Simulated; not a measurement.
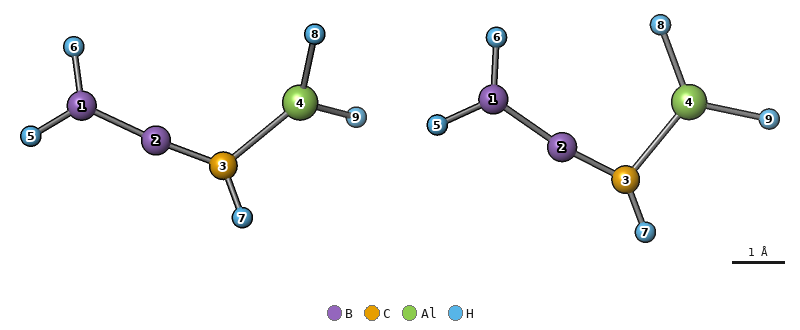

Two geometries of CH$_{5}$AlB$_{2}$, drawn at one scale. One is the start of a relaxation, the other its converged end. The picture is a ball-and-stick view, seen face on.

Method: UKS PBE-D4/6-31G* in the program. (collinear spin; force threshold 0.02 eV/Å; at most 50 steps)

Question: Which geometry has the lower energy?

Answer: The right one is the relaxed one. The run was meant to prepare an end point of a later path (hydrogen shift) calculation, from a guessed geometry; whether the relaxed structure still is that end point isn't judged here. The largest move after the best rigid fit is that of H8, 1.30 Å. Largest moves by element: H 1.30 Å, C 0.32 Å, B 0.28 Å, Al 0.22 Å. Near-neighbour distances that change, for instance: Al4–H9 1.556 → 1.604 Å, Al4–H8 1.554 → 1.600 Å, B1–B2 1.592 → 1.632 Å, B1–H5 1.175 → 1.206 Å. Bond angles that change, for instance: B2–C3–Al4 119.6° → 102.9°, H8–Al4–H9 111.5° → 122.1°, Al4–C3–H7 110.5° → 119.8°. Among other motions, groups turn about C3–Al4 by about 50°. Over 11 accepted moves (12 points after the start) the energy falls by 29.3 kJ/mol. The largest force component goes from 0.76 to 0.0087 eV/Å. The line search rejected the trial step at point 10 of the run, counted from 0.

Timing: the PBE-D4/6-31G* relaxation behind this (9 atoms in its input) took 29 s (wall time) on 2 threads of Arm Neoverse V1, with a peak memory of 0.16 GiB. The command was `dft run input.yaml --threads 2 --pin off --max-ram 3072MiB --backend cpu --events-out ev --progress --plain --runs-dir out`. The host was shared, and the program was a development build.
